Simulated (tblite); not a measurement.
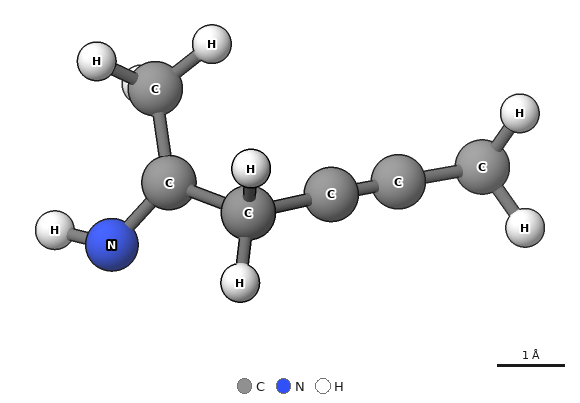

C6H8N (multiplicity 2), before the relaxation. A ball-and-stick model, seen at a tilt.

The calculation used tblite 0.8.0, GFN2-xTB geometry optimisation, gas phase.

```xyz
15

C     3.2512   -0.8861    0.8254
C     2.0017   -0.5404    0.0987
C     1.0084   -0.2547   -0.4888
C    -0.2070    0.1221   -1.2459
C    -1.2328    0.6883   -0.3070
C    -1.8023   -0.0751    0.8332
N    -1.6033    1.8990   -0.5740
H     3.3411   -1.9903    0.8261
H     4.1541   -0.4678    0.3229
H    -0.6338   -0.8352   -1.6310
H    -0.0195    0.8307   -2.0604
H    -2.8821   -0.2800    0.6047
H    -1.3401   -1.0751    0.9688
H    -1.7308    0.5000    1.7858
H    -2.3093    2.3727    0.0197
```

> Predict the outcome.

H12 moves most after the best rigid fit: 0.68 Å. By element the largest moves are H 0.68 Å, C 0.32 Å, N 0.31 Å. Among the contacts that change: C1–C2 1.486 → 1.350 Å, C5–N7 1.294 → 1.255 Å, C3–C4 1.481 → 1.444 Å, C2–C3 1.189 → 1.223 Å. Among the angles between lasting bonds that change: C2–C1–H8 107.5° → 120.9°, H8–C1–H9 108.0° → 118.5°, C2–C1–H9 111.9° → 120.6°. Among other motions, groups turn about C5–C6 by about 45°. Over 93 geometry steps the energy falls by 22.2 kcal/mol.

Final geometry:

```xyz
15

C     3.0805   -0.9453    0.5661
C     1.9393   -0.6157   -0.0760
C     0.9211   -0.3351   -0.6929
C    -0.3234    0.0553   -1.3117
C    -1.1808    0.7640   -0.2810
C    -1.7174   -0.1105    0.8156
N    -1.3546    1.9987   -0.4242
H     3.1595   -1.8686    1.1117
H     3.9286   -0.2848    0.5486
H    -0.8505   -0.8299   -1.6821
H    -0.1327    0.7437   -2.1379
H    -2.4684   -0.7870    0.4069
H    -0.9139   -0.7125    1.2366
H    -2.1759    0.4834    1.6047
H    -1.9158    2.4522    0.2938
```

After the run, drawn alike:

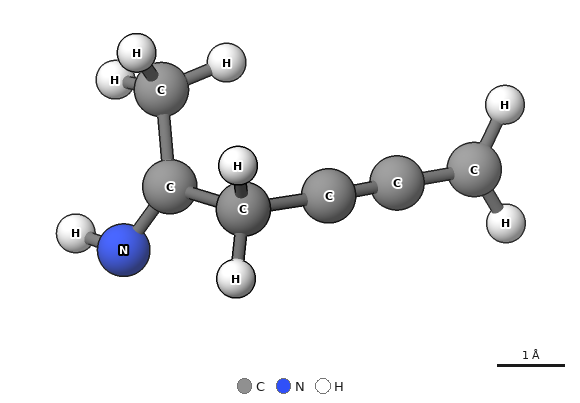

Timing: the GFN2-xTB geometry optimisation behind this (15 atoms in its input) took 0.49 s of wall time on one thread of Arm Neoverse V1, with a peak memory of 0.18 GiB. The host was shared with other jobs, which can slow a run.
